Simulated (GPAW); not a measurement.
# Run report: SiClF$_{2}$, property calculation

The run: property calculation of SiClF$_{2}$, multiplicity 2, SMILES F[Si](F)Cl. Method and program: PBE/dzp, UKS, scalar-relativistic datasets (GPAW 26.7.0).

The geometry comes from this level: PBE0-D4/def2-TZVP.

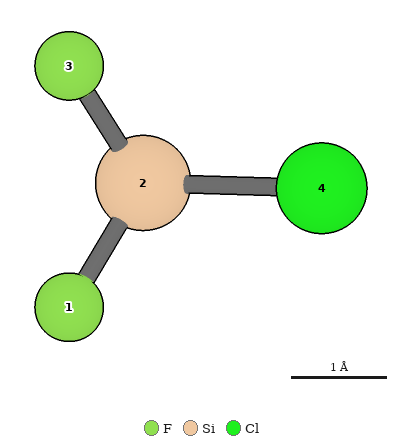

Fig. 1: The structure (ball-and-stick view, seen on its broad side; atoms are numbered from 1 in the order of the input). Bond lengths as drawn: Cl–Si 2.04 Å and F–Si 1.58 Å.

**Results in brief**

| quantity | value |
| --- | --- |
| outcome | converged |
| energy relative to the program's reference atoms | −16.0172 eV |
| basis functions | 52 |
| largest force | 2.033 eV/Å |
| dipole moment | 0.90 D |
| hardware | 1 thread of Arm Neoverse V2, 24 GiB of memory available, shared host |
| wall time | 18 s |
| peak memory | 0.89 GiB |

**The input (run.py)**
```python
import numpy as np
from ase.io.zmatrix import parse_zmatrix
from ase.units import Debye
from gpaw import GPAW

atoms = parse_zmatrix("""
F
Si 1 1.58477
F 2 1.584644 1 106.956
Cl 2 2.035544 3 108.93432 1 -117.58997
""")
atoms.center(vacuum=4.5)
atoms.set_initial_magnetic_moments([0.25, 0.25, 0.25, 0.25])

calc = GPAW(mode='lcao',
            maxiter=150,
            xc='PBE',
            occupations={'name': 'fermi-dirac', 'width': 0.0, 'fixmagmom': True},
            h=0.18,
            basis='dzp',
            symmetry='off',
            txt='-')
atoms.calc = calc

energy = atoms.get_potential_energy()
print(f'Energy                  {energy:.5f} eV')
forces = atoms.get_forces()
print('Forces (eV/Ang)')
for symbol, f in zip(atoms.symbols, forces):
    print(f'{symbol:2} {f[0]:9.4f} {f[1]:9.4f} {f[2]:9.4f}')
dipole = atoms.get_dipole_moment() / Debye
print(f'Dipole: {np.linalg.norm(dipole):.3f} D')
print('Moments:', atoms.get_magnetic_moments().round(3))
```

Run as:
```bash
python3 -u run.py | tee run.out
```

**What the program printed**
```
__  _  _
 | _ |_)|_||  |
 |__||  | ||/\| - 26.7.0

units:  Angstrom and eV
cores:  1
OpenMP: False

Versions:
  Python: 3.12.14
  ASE:    3.29.0
  Numpy:  2.5.5
  Scipy:  1.18.1
  Libxc:  7.0.0

        _gpaw.cpython-312-aarch64-linux-gnu.so

Input parameters:
  mode=LCAO(),
  basis={'default': 'dzp'},
  h=0.18,
  maxiter=150,
  occupations=Occupations(name='fermi-dirac', width=0.0, fixmagmom=True),
  symmetry=Symmetry(point_group=False, time_reversal=False),
  xc=XC(name='PBE')
        .---------------------------.
       /|                           |
      / |                           |
     /  |                           |
    /   |                           |
   /    |                           |
  /     |                           |
 *      |                           |
 |      |                           |
 |      |                           |
 |      |            Cl             |
 |      |       F  Si               |
 |      |                           |
 |      .---------------------------.
 |     /                           /
 |    /                           /
 |   /                           /
 |  /                           /
 | /                           /
 |/                           /
 *---------------------------*

Atoms  # Å, Bohr magnetons
|   | symbol |        x |        y |        z |    initial magnetic moments |
|---|--------|----------|----------|----------|-----------------------------|
| 0 |      F | 4.500000 | 5.391851 | 4.500000 | ( 0.0000,  0.0000,  0.2500) |
| 1 |     Si | 6.084770 | 5.391851 | 4.500000 | ( 0.0000,  0.0000,  0.2500) |
| 2 |      F | 6.546911 | 6.907609 | 4.500000 | ( 0.0000,  0.0000,  0.2500) |
| 3 |     Cl | 6.745112 | 4.500000 | 6.206455 | ( 0.0000,  0.0000,  0.2500) |

Unit cell  # Å
| periodic |         x |         y |         z |   lengths |    angles |
|----------|-----------|-----------|-----------|-----------|-----------|
|       no | 11.245112 |  0.000000 |  0.000000 | 11.245112 | 90.000000 |
|       no |  0.000000 | 11.407609 |  0.000000 | 11.407609 | 90.000000 |
|       no |  0.000000 |  0.000000 | 10.706455 | 10.706455 | 90.000000 |

Number of symmetries: 1
Symmetry operations  # r_c * U_cc + t_c -> r_c
|   | kind |            matrix            |
|---|------|------------------------------|
| 0 |  E   |  1, 0, 0,  0, 1, 0,  0, 0, 1 |

BZ-sampling:
  Number of BZ points: 1
  Number of IBZ points: 1

  Monkhorst-Pack size: [1, 1, 1]
  Monkhorst-Pack shift: [0, 0, 0]

K-points  # in reciprocal-cell coordinates
|   |                                coordinates |     weight |
|---|--------------------------------------------|------------|
| 0 | (  0.00000000,   0.00000000,   0.00000000) | 1.00000000 |

basis functions: 52
Spin-components: 2 (collinear spins)
Bands:           16
Projectors:      20
Spin-degeneracy: 1
Datatype:        <class 'float'>

  Storage: CPU
  Wave functions: 13_312 bytes (13_312 per core)

Parallelization:
  kpt:    1
  domain: 1
  band:   1

Density:
  Valence electrons: 25.0
  Components: 2
  Grid points: [64 64 60]
  Charge: 0.0  # |e|

Potential:
  Grid points: [64 64 60]

species:
  F:
    name:    Fluorine
    Z:       9.0
    valence: 7
    core:    2
    charge:  0.0  # [|e|]
    file:    F.PBE.gz
    compensation charges:
      type: gauss
      rc: 0.20  # [Å]
      lmax: 2
    cutoffs:
      filter: 1.14  # [Å]
      core: 0.74  # [Å]
    projectors
    | kind |    occ | energy [eV] | rcut [Å] |
    |------|--------|-------------|----------|
    |   2s |  2.000 |     -29.898 |    0.635 |
    |   2p |  5.000 |     -11.110 |    0.635 |
    |    s |        |      -2.687 |    0.635 |
    |    p |        |      16.102 |    0.635 |
    |    d |        |       0.000 |    0.635 |

    LCAO basis set for F:
      Name: dzp
      File: F.dzp.basis.gz
      Number of radial functions: 5
      Number of spherical harmonics: 13
        l=0, rc=3.8594 Bohr: 2s-sz confined orbital
        l=1, rc=4.8750 Bohr: 2p-sz confined orbital
        l=0, rc=2.0156 Bohr: 2s-dz split-valence wave
        l=1, rc=2.6094 Bohr: 2p-dz split-valence wave
        l=2, rc=4.8750 Bohr: d-type Gaussian polarization
      Number of RI-basis functions 0

  Si:
    name:    Silicon
    Z:       14.0
    valence: 4
    core:    10
    charge:  0.0  # [|e|]
    file:    Si.PBE.gz
    compensation charges:
      type: gauss
      rc: 0.33  # [Å]
      lmax: 2
    cutoffs:
      filter: 1.86  # [Å]
      core: 2.06  # [Å]
    projectors
    | kind |    occ | energy [eV] | rcut [Å] |
    |------|--------|-------------|----------|
    |   3s |  2.000 |     -10.812 |    1.058 |
    |   3p |  2.000 |      -4.081 |    1.058 |
    |    s |        |      16.399 |    1.058 |
    |    p |        |      23.130 |    1.058 |
    |    d |        |       0.000 |    1.058 |

    LCAO basis set for Si:
      Name: dzp
      File: Si.dzp.basis.gz
      Number of radial functions: 5
      Number of spherical harmonics: 13
        l=0, rc=6.8594 Bohr: 3s-sz confined orbital
        l=1, rc=9.0625 Bohr: 3p-sz confined orbital
        l=0, rc=3.8906 Bohr: 3s-dz split-valence wave
        l=1, rc=5.2344 Bohr: 3p-dz split-valence wave
        l=2, rc=9.0625 Bohr: d-type Gaussian polarization
      Number of RI-basis functions 0

  Cl:
    name:    Chlorine
    Z:       17.0
    valence: 7
    core:    10
    charge:  0.0  # [|e|]
    file:    Cl.PBE.gz
    compensation charges:
      type: gauss
      rc: 0.25  # [Å]
      lmax: 2
    cutoffs:
      filter: 1.40  # [Å]
      core: 1.49  # [Å]
    projectors
    | kind |    occ | energy [eV] | rcut [Å] |
    |------|--------|-------------|----------|
    |   3s |  2.000 |     -20.689 |    0.794 |
    |   3p |  5.000 |      -8.594 |    0.794 |
    |    s |        |       6.523 |    0.794 |
    |    p |        |      18.617 |    0.794 |
    |    d |        |       0.000 |    0.794 |

    LCAO basis set for Cl:
      Name: dzp
      File: Cl.dzp.basis.gz
      Number of radial functions: 5
      Number of spherical harmonics: 13
        l=0, rc=5.1719 Bohr: 3s-sz confined orbital
        l=1, rc=6.2656 Bohr: 3p-sz confined orbital
        l=0, rc=2.8281 Bohr: 3s-dz split-valence wave
        l=1, rc=3.5156 Bohr: 3p-dz split-valence wave
        l=2, rc=6.2656 Bohr: d-type Gaussian polarization
      Number of RI-basis functions 0

Reference energy: -25869.455216  # eV

eigensolver:
  <gpaw.new.lcao.eigensolver.LCAOEigensolver object at 0xfdab97030cb0>
density mixing:
  MSR1-Mixer
  Pratt-step length: 0.05
  Maximum mixing coefficient: 0.75
  Old densities: 10
  SVD Regularization: 0.005
  Good broyden scale: 1.0
  Trust region scale: 1.0
  Backstep threshold: 4.0
  History deletion threshold: 6.0
  Fourier metric: weight=20.0, sigma=0.015

occupation numbers:
  Fixed magnetic moment: 1.000
  # Zero width

FastPoissonSolver using
    Stencil: 6*3+1=19 point O(h^6) finite-difference Laplacian
    FFT axes: []
    FST axes: [np.int64(2), np.int64(0), np.int64(1)]

xc functional:
  name: PBE with 2 nearest neighbor stencil
interpolation: tri-quintic # 5. degree polynomial

        .---------------------------.
       /|                           |
      / |                           |
     /  |                           |
    /   |                           |
   /    |                           |
  /     |                           |
 *      |                           |
 |      |                           |
 |      |                           |
 |      |            Cl             |
 |      |       F  Si               |
 |      |                           |
 |      .---------------------------.
 |     /                           /
 |    /                           /
 |   /                           /
 |  /                           /
 | /                           /
 |/                           /
 *---------------------------*

Atoms  # Å, Bohr magnetons
|   | symbol |        x |        y |        z |    initial magnetic moments |
|---|--------|----------|----------|----------|-----------------------------|
| 0 |      F | 4.500000 | 5.391851 | 4.500000 | ( 0.0000,  0.0000,  0.2500) |
| 1 |     Si | 6.084770 | 5.391851 | 4.500000 | ( 0.0000,  0.0000,  0.2500) |
| 2 |      F | 6.546911 | 6.907609 | 4.500000 | ( 0.0000,  0.0000,  0.2500) |
| 3 |     Cl | 6.745112 | 4.500000 | 6.206455 | ( 0.0000,  0.0000,  0.2500) |

Unit cell  # Å
| periodic |         x |         y |         z |   lengths |    angles |
|----------|-----------|-----------|-----------|-----------|-----------|
|       no | 11.245112 |  0.000000 |  0.000000 | 11.245112 | 90.000000 |
|       no |  0.000000 | 11.407609 |  0.000000 | 11.407609 | 90.000000 |
|       no |  0.000000 |  0.000000 | 10.706455 | 10.706455 | 90.000000 |

Number of symmetries: 1
Symmetry operations  # r_c * U_cc + t_c -> r_c
|   | kind |            matrix            |
|---|------|------------------------------|
| 0 |  E   |  1, 0, 0,  0, 1, 0,  0, 0, 1 |

BZ-sampling:
  Number of BZ points: 1
  Number of IBZ points: 1

  Monkhorst-Pack size: [1, 1, 1]
  Monkhorst-Pack shift: [0, 0, 0]

K-points  # in reciprocal-cell coordinates
|   |                                coordinates |     weight |
|---|--------------------------------------------|------------|
| 0 | (  0.00000000,   0.00000000,   0.00000000) | 1.00000000 |

basis functions: 52
Spin-components: 2 (collinear spins)
Bands:           16
Projectors:      20
Spin-degeneracy: 1
Datatype:        <class 'float'>

  Storage: CPU
  Wave functions: 13_312 bytes (13_312 per core)

Parallelization:
  kpt:    1
  domain: 1
  band:   1

Density:
  Valence electrons: 25.0
  Components: 2
  Grid points: [64 64 60]
  Charge: 0.0  # |e|

Potential:
  Grid points: [64 64 60]

species:
  F:
    name:    Fluorine
    Z:       9.0
    valence: 7
    core:    2
    charge:  0.0  # [|e|]
    file:    F.PBE.gz
    compensation charges:
      type: gauss
      rc: 0.20  # [Å]
      lmax: 2
    cutoffs:
      filter: 1.14  # [Å]
      core: 0.74  # [Å]
    projectors
    | kind |    occ | energy [eV] | rcut [Å] |
    |------|--------|-------------|----------|
    |   2s |  2.000 |     -29.898 |    0.635 |
    |   2p |  5.000 |     -11.110 |    0.635 |
    |    s |        |      -2.687 |    0.635 |
    |    p |        |      16.102 |    0.635 |
    |    d |        |       0.000 |    0.635 |

    LCAO basis set for F:
      Name: dzp
      File: F.dzp.basis.gz
      Number of radial functions: 5
      Number of spherical harmonics: 13
        l=0, rc=3.8594 Bohr: 2s-sz confined orbital
        l=1, rc=4.8750 Bohr: 2p-sz confined orbital
        l=0, rc=2.0156 Bohr: 2s-dz split-valence wave
        l=1, rc=2.6094 Bohr: 2p-dz split-valence wave
        l=2, rc=4.8750 Bohr: d-type Gaussian polarization
      Number of RI-basis functions 0

  Si:
    name:    Silicon
    Z:       14.0
    valence: 4
    core:    10
    charge:  0.0  # [|e|]
    file:    Si.PBE.gz
    compensation charges:
      type: gauss
      rc: 0.33  # [Å]
      lmax: 2
    cutoffs:
      filter: 1.86  # [Å]
      core: 2.06  # [Å]
    projectors
    | kind |    occ | energy [eV] | rcut [Å] |
    |------|--------|-------------|----------|
    |   3s |  2.000 |     -10.812 |    1.058 |
    |   3p |  2.000 |      -4.081 |    1.058 |
    |    s |        |      16.399 |    1.058 |
    |    p |        |      23.130 |    1.058 |
    |    d |        |       0.000 |    1.058 |

    LCAO basis set for Si:
      Name: dzp
      File: Si.dzp.basis.gz
      Number of radial functions: 5
      Number of spherical harmonics: 13
        l=0, rc=6.8594 Bohr: 3s-sz confined orbital
        l=1, rc=9.0625 Bohr: 3p-sz confined orbital
        l=0, rc=3.8906 Bohr: 3s-dz split-valence wave
        l=1, rc=5.2344 Bohr: 3p-dz split-valence wave
        l=2, rc=9.0625 Bohr: d-type Gaussian polarization
      Number of RI-basis functions 0

  Cl:
    name:    Chlorine
    Z:       17.0
    valence: 7
    core:    10
    charge:  0.0  # [|e|]
    file:    Cl.PBE.gz
    compensation charges:
      type: gauss
      rc: 0.25  # [Å]
      lmax: 2
    cutoffs:
      filter: 1.40  # [Å]
      core: 1.49  # [Å]
    projectors
    | kind |    occ | energy [eV] | rcut [Å] |
    |------|--------|-------------|----------|
    |   3s |  2.000 |     -20.689 |    0.794 |
    |   3p |  5.000 |      -8.594 |    0.794 |
    |    s |        |       6.523 |    0.794 |
    |    p |        |      18.617 |    0.794 |
    |    d |        |       0.000 |    0.794 |

    LCAO basis set for Cl:
      Name: dzp
      File: Cl.dzp.basis.gz
      Number of radial functions: 5
      Number of spherical harmonics: 13
        l=0, rc=5.1719 Bohr: 3s-sz confined orbital
        l=1, rc=6.2656 Bohr: 3p-sz confined orbital
        l=0, rc=2.8281 Bohr: 3s-dz split-valence wave
        l=1, rc=3.5156 Bohr: 3p-dz split-valence wave
        l=2, rc=6.2656 Bohr: d-type Gaussian polarization
      Number of RI-basis functions 0

Reference energy: -25869.455216  # eV

eigensolver:
  <gpaw.new.lcao.eigensolver.LCAOEigensolver object at 0xfdab96f19e80>
density mixing:
  MSR1-Mixer
  Pratt-step length: 0.05
  Maximum mixing coefficient: 0.75
  Old densities: 10
  SVD Regularization: 0.005
  Good broyden scale: 1.0
  Trust region scale: 1.0
  Backstep threshold: 4.0
  History deletion threshold: 6.0
  Fourier metric: weight=20.0, sigma=0.015

occupation numbers:
  Fixed magnetic moment: 1.000
  # Zero width

FastPoissonSolver using
    Stencil: 6*3+1=19 point O(h^6) finite-difference Laplacian
    FFT axes: []
    FST axes: [np.int64(2), np.int64(0), np.int64(1)]

xc functional:
  name: PBE with 2 nearest neighbor stencil
interpolation: tri-quintic # 5. degree polynomial

Initialization done in: 8.725 s

convergence criteria:
- Maximum [total energy] change in last 3 cyles: 0.0005 eV / valence electron
- Maximum integral of absolute [dens]ity change: 0.0001 electrons / valence electron
- Maximum integral of absolute [eigenst]ate change: 4e-08 eV^2 / valence electron
maximum number of iterations: 150

SCF iterations
|iter     |     time |      energy | eigst |  dens |  magmom |
|---------|----------|-------------|-------|-------|---------|
|iter:   1| 00:00:09 |  -16.319112 |      c|       |  +0.9989|
|iter:   2| 00:00:10 |  -16.166966 |      c| -0.91 |  +0.9990|
|iter:   3| 00:00:12 |  -15.927454 |      c| -0.94 |  +0.9996|
|iter:   4| 00:00:12 |  -15.993883 |      c| -1.39 |  +0.9998|
|iter:   5| 00:00:13 |  -16.016488 |      c| -1.71 |  +1.0000|
|iter:   6| 00:00:14 |  -16.017121 |      c| -2.52 |  +1.0000|
|iter:   7| 00:00:15 |  -16.017155c|      c| -3.00 |  +1.0000|
|iter:   8| 00:00:16 |  -16.017165c|      c| -3.38 |  +1.0000|
|iter:   9| 00:00:17 |  -16.017166c|      c| -3.97 |  +1.0000|
|iter:  10| 00:00:18 |  -16.017166c|      c| -4.52c|  +1.0000|

Converged in 10 steps
SCF loop duration: 8.758 s (0.876 s/step)
Energy contributions relative to reference atoms: (reference = -25869.455216)

Energy contributions:
  Kinetic:          32.272401
  Coulomb:         -28.019755
  Zero:              0.432660
  External:          0.000000
  Xc:              -20.702471
  Entropy:           0.000000
  Spinorbit:         0.000000
  ----------------------------
  Free energy:     -16.017166
  Extrapolated:    -16.017166

dipole moment: (0.100828, -0.135811, -0.078176)  # |e|*Ang

Total magnetic moment: (0.000000, 0.000000, 1.000000)

Local magnetic moments
|        x |        y |        z |
|----------|----------|----------|
| 0.000000 | 0.000000 | 0.055223 |  # F    0
| 0.000000 | 0.000000 | 0.292378 |  # Si   1
| 0.000000 | 0.000000 | 0.055204 |  # F    2
| 0.000000 | 0.000000 | 0.066879 |  # Cl   3

Fermi levels: -1.860, -4.826
Eigenvalues  # (at kpt = [0.000, 0.000, 0.000])
| band index |      eig [eV] | occ [0-1] |      eig [eV] | occ [0-1] |
|------------|---------------|-----------|---------------|-----------|
|          0 |       -30.513 |     1.000 |       -30.385 |     1.000 |
|        ... |               |           |               |           |
|          5 |       -11.658 |     1.000 |       -11.535 |     1.000 |
|          6 |       -11.372 |     1.000 |       -11.124 |     1.000 |
|          7 |       -10.491 |     1.000 |       -10.371 |     1.000 |
|          8 |       -10.247 |     1.000 |       -10.065 |     1.000 |
|          9 |       -10.131 |     1.000 |       -10.058 |     1.000 |
|         10 |        -8.426 |     1.000 |        -8.298 |     1.000 |
|         11 |        -8.237 |     1.000 |        -8.177 |     1.000 |
|         12 |        -5.777 |     1.000 |        -3.875 |     0.000 |
|         13 |         0.155 |     0.000 |         0.829 |     0.000 |
|         14 |         0.545 |     0.000 |         1.059 |     0.000 |
|         15 |         0.927 |     0.000 |         1.362 |     0.000 |

Gap: 4.030 eV
Transition (v -> c):
  (s=1, k=0, n=12, [0.00, 0.00, 0.00]) -> (s=0, k=0, n=13, [0.00, 0.00, 0.00])
No difference between direct/indirect transitions
vacuum-level: 0.000  # V
Energy                  -16.01717 eV

Forces  # eV/Ang
|        x |        y |        z |
|----------|----------|----------|
| -2.03112 |  0.05537 |  0.07222 |  # F    0
|  1.12802 | -1.52097 | -0.65080 |  # Si   1
|  0.64078 |  1.82519 |  0.08457 |  # F    2
|  0.23426 | -0.36160 |  0.67566 |  # Cl   3

Force computation time: 0.196  # s
Forces (eV/Ang)
F    -2.0311    0.0554    0.0722
Si    1.1280   -1.5210   -0.6508
F     0.6408    1.8252    0.0846
Cl    0.2343   -0.3616    0.6757
Dipole: 0.895 D
Moments: [0.055 0.292 0.055 0.067]
```
